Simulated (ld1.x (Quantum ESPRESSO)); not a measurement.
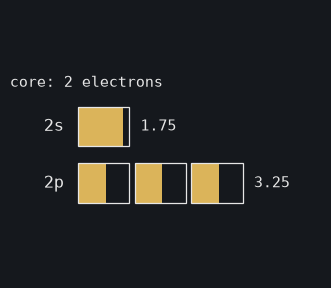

*The valence shells of the reference configuration: a box for each of the 2l + 1 orbitals, shaded by the share of the shell that is filled, with the electron count at the right.*

## N: pseudopotential generation

- system: nitrogen (N, Z = 7), core [He], reference valence 2s1.75 2p3.25, valence charge 5.
- method: PAW potential, revPBE, non-relativistic, made with ld1.x (Quantum ESPRESSO) 7.5

## Input
```
 &input
   title='N', zed=7., rel=0, dft='REVPBE', iswitch=3,
   config='[He] 2s1.75 2p3.25 3d-2',
   nld=3, rlderiv=1.60, eminld=-3.0, emaxld=5.0, deld=0.02
 /
 &inputp
   pseudotype=3, lpaw=.true., tm=.true., lloc=-1, rcloc=1.30,
   nlcc=.true., new_core_ps=.true.,
   which_augfun='PSQ', rmatch_augfun=0.75,
   file_pseudopw='N.UPF', file_wfcaegen='ae.wfc', file_wfcncgen='nc.wfc', file_beta='beta', file_chi='chi', file_wfcusgen='us.wfc'
 /
6
2S  1  0   1.75   0.00  0.65  0.75  0.0
2S  1  0   0.00  -1.05  0.65  0.75  0.0
2P  2  1   3.25   0.00  1.15  1.45  0.0
2P  2  1   0.00   0.05  1.15  1.45  0.0
3D  3  2  -2.00   0.40  1.30  1.35  0.0
3D  3  2  -2.00   3.00  1.30  1.35  0.0
 &test
   configts(1)='2s1.75 2p3.25'
 /
```

Command:
```bash
ld1.x < N.in > N.out
```

## Log
```
     Program LD1 v.7.5
     --------------------------- All-electron run ----------------------------

     N

     atomic number is  7.00
     dft =REVPBE   lsd =0 sic =0 latt =0  beta=0.20 tr2=1.0E-14
     Exchange-correlation= REVPBE
                           (   1   4   4   4   0   0   0)
     mesh =1085 r(mesh) =  99.89202 a.u. xmin = -7.00 dx = 0.01250
     1 Ry =  13.60569312 eV

     n l     nl                  e(Ry)          e(Ha)          e(eV)
     1 0     1S 1( 2.00)       -28.2949       -14.1474      -384.9715
     2 0     2S 1( 1.75)        -1.3751        -0.6876       -18.7098
     2 1     2P 1( 3.25)        -0.5256        -0.2628        -7.1511

     final scf error:  5.4E-15 reached in  23 iterations

     Etot =    -108.737351 Ry,     -54.368675 Ha,   -1479.447024 eV

     Ekin =     108.398972 Ry,      54.199486 Ha,    1474.843145 eV
     Encl =    -255.589811 Ry,    -127.794906 Ha,   -3477.476536 eV
     Eh   =      51.656576 Ry,      25.828288 Ha,     702.823516 eV
     Exc  =     -13.203087 Ry,      -6.601543 Ha,    -179.637150 eV

     normalization and overlap integrals

     s(1S/1S) =  1.000000  <r> =   0.2296  <r2> =    0.0713  r(max) =   0.1483
     s(2S/2S) =  1.000000  <r> =   1.3179  <r2> =    2.1072  r(max) =   1.0167
     s(2P/2P) =  1.000000  <r> =   1.4815  <r2> =    2.9070  r(max) =   0.9793

     ------------------------ End of All-electron run ------------------------

     --------------------- Generating PAW atomic setup --------------------

      Generating local potential from pseudized AE potential:
      Matching radius rcloc =   1.3000

      Local pseudo, rcloc= 1.289 Estimated cut-off energy=    14.67 Ry

      Computing core charge for nlcc:

       r > 0.41 : true rho core
      Core charge pseudized with two Bessel functions
      Integrated core pseudo-charge :   1.29
      Wfc-us  2S rcutus= 0.744  Estimated cut-off energy=    74.36 Ry
      Wfc-us  2S rcutus= 0.744  Estimated cut-off energy=    74.76 Ry
      Wfc-us  2P rcutus= 1.461  Estimated cut-off energy=    36.26 Ry
      Wfc-us  2P rcutus= 1.461  Estimated cut-off energy=    38.65 Ry
      Wfc-us  3D rcutus= 1.355  Estimated cut-off energy=    55.63 Ry
      Wfc-us  3D rcutus= 1.355  Estimated cut-off energy=    58.35 Ry

     Required augmentation: PSQ   radius:    0.750000

 %%%%%%%%%%%%%%%%%%%%%%%%%%%%%%%%%%%%%%%%%%%%%%%%%%%%%%%%%%%%%%%%%%%%%%%%%%%%%%
     Error in routine find_q (1):
     problem finding q
 %%%%%%%%%%%%%%%%%%%%%%%%%%%%%%%%%%%%%%%%%%%%%%%%%%%%%%%%%%%%%%%%%%%%%%%%%%%%%%

     stopping ...
```

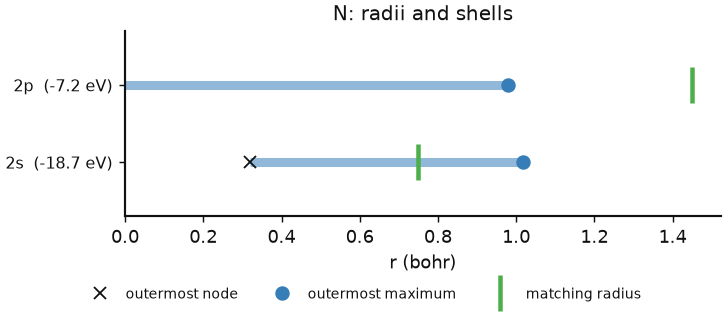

*Outer shells of the all-electron reference atom: each bar runs from the outermost node (or the nucleus) to the outermost maximum of u(r); the tick is the radius chosen for the pseudo-wave. Shells without a tick have no pseudo-wave of their own. Levels, nodes and maxima are from ld1.x, non-relativistic.*

- Radii against the shells: 2s: 0.75 bohr, between node and maximum; 2p: 1.45 bohr, outside the maximum.

## What the run reported

- outcome: ended with an error
- hardware: 1 CPU thread, shared host

## Diagnosis

The generator stopped with the message “find_q: problem finding q”. In words: no Bessel wave vectors were found that match the logarithmic derivative at the chosen radius.

Run time: the run behind this lasted 0.09 s of wall time on one thread (processor not recorded).
